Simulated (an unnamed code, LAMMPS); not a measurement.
# Molecular dynamics of glassy 64SiO2-28Al2O3-4SrO-4Li2O (mol %) (88 atoms), part 2 of 3

How do the atoms of glassy 64SiO2-28Al2O3-4SrO-4Li2O (mol %) (88 atoms) move, and what local order do they keep?

unnamed code; Kohn-Sham DFT, PBE, PAW (set soft_2), plane waves.

The cell: 16 Si, 14 Al, 1 Sr, 2 Li and 55 O. The quench rate of 200 K/ps is many orders above laboratory rates. The network of bonds at the start is that of the classical potential that made the cell. Only the Γ point is sampled, in a cell whose shortest periodic width is 10 Å.

So far: Starting point; How the cell was made; Dynamics at 900 K.

## 3. Dynamics at 900 K (continued)

The trajectory, sampled:

```csv
time (fs),T (K),potential (meV/atom),conserved (meV/atom)
0.0,900,0.0,0.00
19.0,717,23.6,0.08
39.0,766,18.5,0.04
58.0,807,16.2,0.05
78.0,780,23.5,0.07
97.0,784,27.8,0.06
116.0,778,33.5,0.06
136.0,935,18.6,0.06
155.0,852,32.7,0.13
175.0,877,31.7,0.10
194.0,869,34.0,0.12
213.0,903,30.9,0.10
233.0,884,34.3,0.14
252.0,963,24.9,0.09
272.0,802,45.6,0.11
291.0,931,30.1,0.11
```

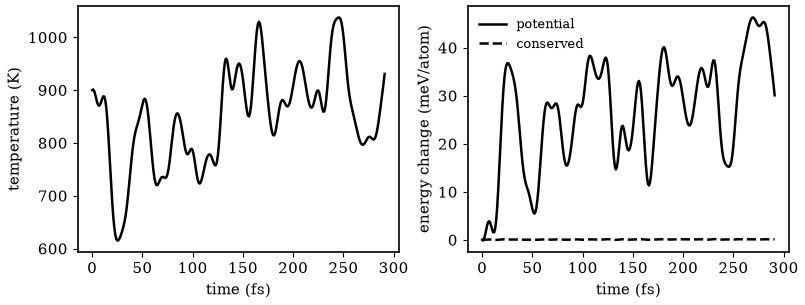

Temperature and energies against time.

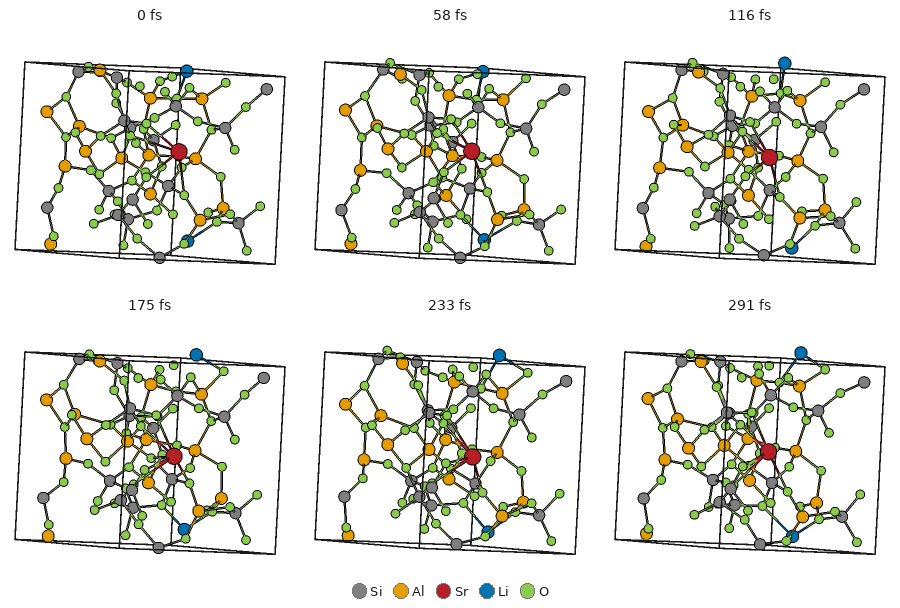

6 frames of the run. Bonds to atoms that aren't drawn are left out.

Mean square displacement from the first frame to the last: Si 0.11 Å², Al 0.12 Å², Sr 0.65 Å², Li 0.73 Å², O 0.18 Å².

Table of mean square displacement by time lag:

```csv
time lag (fs),Al (Å²),Li (Å²),O (Å²),Si (Å²),Sr (Å²)
1.0,8.3e-5,2.7e-4,1.2e-4,7.7e-5,7.4e-5
19.0,0.0238,0.0847,0.0330,0.0193,0.0268
37.0,0.0567,0.223,0.0769,0.0381,0.0978
55.0,0.0776,0.328,0.107,0.0512,0.201
73.0,0.0868,0.434,0.121,0.0595,0.320
91.0,0.0884,0.523,0.132,0.0648,0.443
109.0,0.0907,0.552,0.145,0.0701,0.561
127.0,0.0987,0.603,0.157,0.0721,0.671
146.0,0.108,0.706,0.166,0.0781,0.774
```

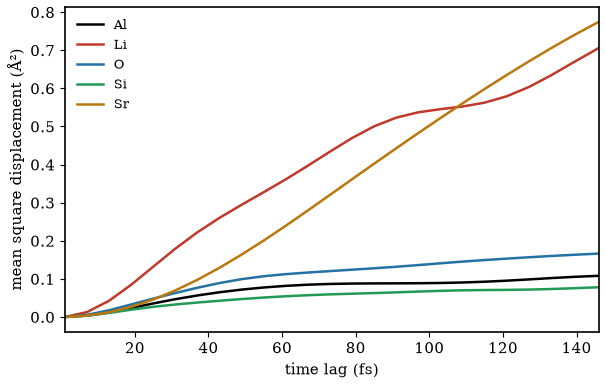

Mean square displacement, plotted against time lag.

Over the second half of 291 fs the temperature averages 898 K with swings of 67 K r.m.s. The conserved energy stays within 0.17 meV/atom, peak to peak. From first frame to last Li has the largest mean square displacement, 0.73 Å² at the end; the farthest move is 1.01 Å. The count of bonds goes from 134 in the first frame to 137 in the last, by one set of cutoffs: 2 pairs passed out of them and 5 came within. The run spans 0.29 ps, too short for its means to be equilibrium values.

## 4. Local order late in the run

The g(r) is a mean over the second half; what follows it is taken at the last frame.

Density 2.77 g/cm³, 12.33 Å³ an atom.

Mean of 14 frames. Pair distribution functions g(r), in bins of 0.2 Å:

| r (Å) | total | O-O | O-Si | O-Al | O-Li | O-Sr | Si-Si |
| --- | --- | --- | --- | --- | --- | --- | --- |
| 1.50 | 0.68 | 0.00 | 2.83 | 0.18 | 0.00 | 0.00 | 0.00 |
| 1.70 | 3.10 | 0.00 | 8.45 | 5.84 | 0.46 | 0.00 | 0.00 |
| 1.90 | 0.85 | 0.00 | 0.34 | 3.42 | 3.42 | 0.00 | 0.00 |
| 2.10 | 0.17 | 0.00 | 0.06 | 0.42 | 2.34 | 0.00 | 0.00 |
| 2.30 | 0.16 | 0.25 | 0.06 | 0.06 | 1.04 | 0.63 | 0.00 |
| 2.50 | 0.70 | 1.57 | 0.04 | 0.06 | 0.27 | 1.88 | 0.00 |
| 2.70 | 1.31 | 2.92 | 0.10 | 0.16 | 0.35 | 3.29 | 0.48 |
| 2.90 | 1.19 | 2.03 | 0.25 | 0.34 | 0.40 | 1.48 | 1.90 |
| 3.10 | 1.17 | 1.23 | 0.46 | 0.57 | 0.87 | 0.30 | 2.98 |
| 3.30 | 1.01 | 0.91 | 0.74 | 0.89 | 1.44 | 0.20 | 0.87 |
| 3.50 | 0.84 | 0.67 | 1.17 | 0.97 | 0.98 | 0.65 | 0.12 |
| 3.70 | 0.91 | 0.59 | 1.60 | 1.11 | 1.09 | 0.94 | 0.30 |
| 3.90 | 1.01 | 0.59 | 1.55 | 1.48 | 1.04 | 1.23 | 1.01 |
| 4.10 | 1.07 | 0.58 | 1.71 | 1.60 | 0.85 | 1.44 | 0.66 |
| 4.30 | 1.15 | 0.72 | 1.55 | 1.65 | 1.42 | 1.27 | 1.20 |
| 4.50 | 1.02 | 0.87 | 1.01 | 1.22 | 1.26 | 0.71 | 1.36 |
| 4.70 | 0.98 | 1.14 | 0.71 | 0.91 | 0.86 | 1.29 | 0.96 |
| 4.90 | 0.97 | 1.31 | 0.61 | 0.61 | 0.73 | 1.38 | 0.84 |

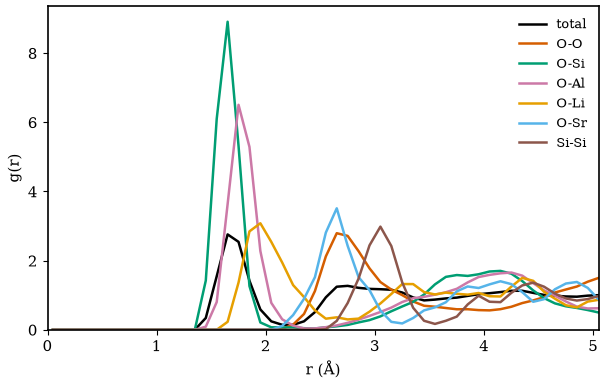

Pair distribution functions, lightly smoothed.

Bonds by pair of elements; cutoffs follow the first minimum of g(r), held within bounds set by covalent radii, and pairs that aren't listed don't count as bonded:

```
pair A-B  cutoff (Å)  bonds  mean length (Å)  spread (Å)  shortest (Å)  B about A  A about B
    O-Si        2.16     65             1.65       0.078          1.50       1.18       4.06
    O-Al        2.38     57             1.82       0.127          1.58       1.04       4.07
    O-Li        2.58      8             2.01       0.158          1.83      0.145          4
    O-Sr        3.23      7             2.69       0.121          2.44      0.127          7
```

How many atoms have how many bonded neighbours:

| element | mean | 2 | 3 | 4 | 5 | 7 |
| --- | --- | --- | --- | --- | --- | --- |
| Al | 4.07 | 0 | 0 | 13 | 1 | 0 |
| Li | 4 | 0 | 0 | 2 | 0 | 0 |
| O | 2.49 | 28 | 27 | 0 | 0 | 0 |
| Si | 4.06 | 0 | 0 | 15 | 1 | 0 |
| Sr | 7 | 0 | 0 | 0 | 0 | 1 |

Bond angles (no mean is given where the spread exceeds 20°):

```csv
angle,count,mean (°),spread (°)
O-Si-O,100,109,10.9
O-Al-O,88,109,14.7
Al-O-Si,43,128,15.4
O-Sr-O,21,-,-
Al-O-Al,19,123,19
```

Oxygen atoms by the number of network formers (Si, P, Ge, B, Al, As, Ga) bound to them:

| network formers bound to O | O atoms | per cent |
| --- | --- | --- |
| 0 | 0 | 0 |
| 1 | 0 | 0 |
| 2 | 43 | 78.2 |
| 3 | 12 | 21.8 |

Network units: each former by its oxygen neighbours and how many of them bridge to another former:

```
former  O neighbours  bridging O  atoms
    Si             4           4     15
    Si             5           5      1
    Al             4           4     13
    Al             5           5      1
```

Bond length by coordination (bonds to H left out):

```csv
element,coordination,atoms,mean bond length (Å)
Al,4,13,1.81
Al,5,1,1.89
O,2,28,1.66
O,3,27,1.89
Si,4,15,1.64
Si,5,1,1.75
```

Rings of the network by King's shortest-path rule, up to 12 atoms, one path for each pair of neighbours; H, halogens, alkali and alkaline-earth atoms are left out, and the last column divides by all other atoms, bonded or not:

| ring size (atoms) | rings | per network atom |
| --- | --- | --- |
| 4 | 2 | 0.024 |
| 6 | 8 | 0.094 |
| 8 | 13 | 0.153 |
| 10 | 22 | 0.259 |
| 12 | 25 | 0.294 |

Counting bonds as in the table, 93 % of Al atoms have 4, all Li atoms have 4, 51 % of O atoms have 2 and 94 % of Si atoms have 4 bonded neighbours. The O-Si-O angle averages 109° with a spread of 11°. 78 % of the oxygens bridge two formers (Si and Al) and 0 % are non-bridging; 22 % join three. The commonest Si unit has 4 oxygens, 4 of them shared with other formers (15 of 16 atoms). Rings of 12 atoms are the most common (36 % of those counted); sizes run from 4 to 12, where the search stops.

Cost of the run (unnamed code, dynamics of 291 steps, PBE, SrLi2Al14Si16O55, 88 atoms, k-mesh 1×1×1, cutoff 420 eV): 11 min of wall time on 4 threads of Intel Xeon 6975P-C (Granite Rapids), shared host.

[end of part 2 of 3]

[Logs are printed without paths, hosts, clocks, repeated set-up lines and the standing remarks that a program may print on its own settings, such as how far it seeks lower states.]

[Hosts, paths, dates, database ids (printed as entryN), source tags and the programs' standing remarks are cut or masked in the printed files.]
